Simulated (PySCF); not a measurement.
# Excited-state calculation of C$_{4}$H$_{7}$N

C$_{4}$H$_{7}$N (butyronitrile), computed with TDDFT PBE0/def2-SVPD, vertical, gas phase, core orbitals frozen in the response (PySCF 2.14.0).

The geometry comes from this level: GFN2-xTB, MD frame at 625 fs, 300 K. It belongs to a series of runs on one base structure; here: MD frame at 625 fs, 300 K.

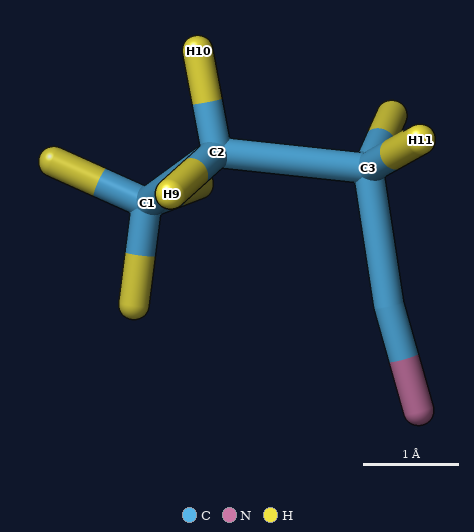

Figure 1. The structure as given in the input (stick view, seen at a tilt; atoms are numbered from 1 in the order of the input).

## Key numbers

```tsv
quantity	value
outcome	converged
total energy	−210.960290 hartree
HOMO	−9.09 eV
LUMO	0.13 eV
dipole moment	4.09 D
mean polarisability	53.42 a.u.
lowest excitation	7.49 eV
hardware	1 CPU thread, shared host
wall time	19 s
peak memory	0.66 GiB
```

## Input
```
{"job": {"kind": "uv", "xc": "PBE0", "basis": "def2-SVPD", "nstates": 5, "ntriplets": 0}, "charge": 0, "multiplicity": 1}
C     -1.797100    -0.673000     0.427100
C     -1.071400     0.219100     1.440400
C      0.340400     0.737300     0.868100
C      1.112900    -0.472000     0.609200
N      1.824500    -1.347200     0.332700
H     -2.871000    -0.708500     0.552800
H     -1.672300    -0.327600    -0.638100
H     -1.482800    -1.694600     0.305500
H     -1.063700    -0.315500     2.420400
H     -1.693100     1.098300     1.590600
H      0.930000     1.315400     1.652400
H      0.078700     1.277600    -0.041000
```

The first line tells a small driver script what to run in PySCF; the rest is the geometry in Å.

Launched with:
```bash
OMP_NUM_THREADS=1 python <driver script> task.json out
```

## The program's output
```
coarse grid: 9752 points
cycle   1  E = -210.8800784785  dE =  2.701e-01  |g| = 4.337e-01  |ddm| = 4.139e+00
cycle   2  E = -210.7383095005  dE =  1.418e-01  |g| = 9.120e-01  |ddm| = 1.524e+00
cycle   3  E = -210.9269347611  dE = -1.886e-01  |g| = 1.205e-01  |ddm| = 1.048e+00
cycle   4  E = -210.9303217946  dE = -3.387e-03  |g| = 3.483e-02  |ddm| = 1.468e-01
cycle   5  E = -210.9306037197  dE = -2.819e-04  |g| = 6.823e-03  |ddm| = 4.997e-02
cycle   6  E = -210.9306153523  dE = -1.163e-05  |g| = 1.686e-03  |ddm| = 1.219e-02
cycle   7  E = -210.9306160321  dE = -6.798e-07  |g| = 3.644e-04  |ddm| = 2.830e-03
final grid: 93432 points
cycle   8  E = -210.9602795476  dE = -2.420e-05  |g| = 6.114e-03  |ddm| = 7.202e-02
cycle   9  E = -210.9602776529  dE =  1.895e-06  |g| = 6.741e-03  |ddm| = 1.569e-02
cycle  10  E = -210.9602895252  dE = -1.187e-05  |g| = 4.366e-04  |ddm| = 7.507e-03
cycle  11  E = -210.9602895730  dE = -4.786e-08  |g| = 1.141e-04  |ddm| = 8.963e-04
cycle  12  E = -210.9602895759  dE = -2.909e-09  |g| = 4.393e-05  |ddm| = 2.033e-04
cycle  13  E = -210.9602895762  dE = -2.650e-10  |g| = 2.960e-05  |ddm| = 6.986e-05
```

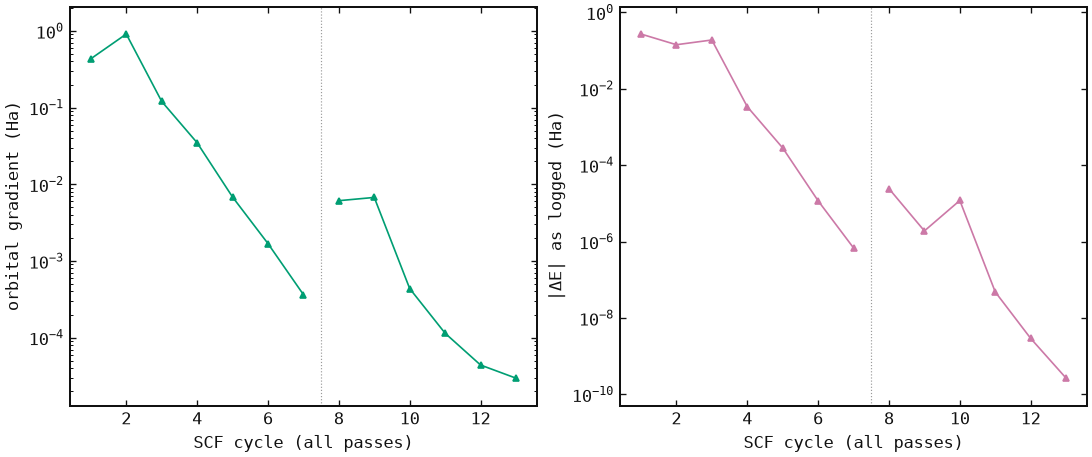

Figure 2. Convergence of the self-consistent field: orbital gradient and size of the energy change against the SCF cycle. The dotted line marks the change from a coarse to the final integration grid. The first 7 cycles use a coarse grid, the final grid takes over at cycle 8, and the field converges after 13 cycles in all.

```
converged SCF energy = -210.9602895762

Static polarisability (au): isotropic 53.416, principal 45.516 51.897 62.834

Singlet excitations
state   eV       nm        f      main configurations
  1   7.4865    165.6   0.00184   H-1->L 0.39, H->L+1 0.35, H-1->L+2 0.10
  2   7.7828    159.3   0.02003   H->L 0.57, H-1->L+1 0.24
  3   7.8443    158.1   0.00111   H->L+1 0.54, H-1->L 0.30
  4   8.5803    144.5   0.02228   H->L+2 0.32, H->L 0.26, H-1->L+1 0.20
  5   8.6950    142.6   0.00044   H-2->L 0.86
```

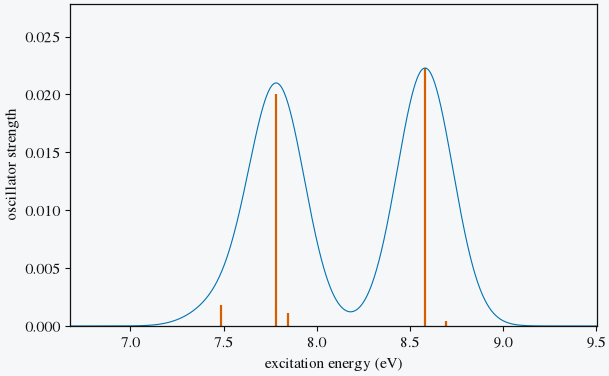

Figure 3. Computed excitations as sticks (degenerate states added up, dark ones marked on the axis), with a Gaussian envelope of 0.35 eV full width at half maximum, scaled to the tallest. Of the 5 states the lowest lies at 7.49 eV (f = 0.002); the strongest line is at 8.58 eV, or 144 nm (f = 0.022).

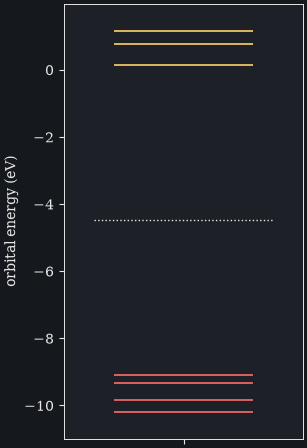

Figure 4. Orbital energies near the frontier; the dotted line parts filled from empty levels, and levels within 0.02 eV of each other stand side by side. Highest filled −9.09 eV, lowest empty 0.13 eV, 9.22 eV apart.

Hardware used: one thread of Arm Neoverse N1. The machine was shared with other jobs.
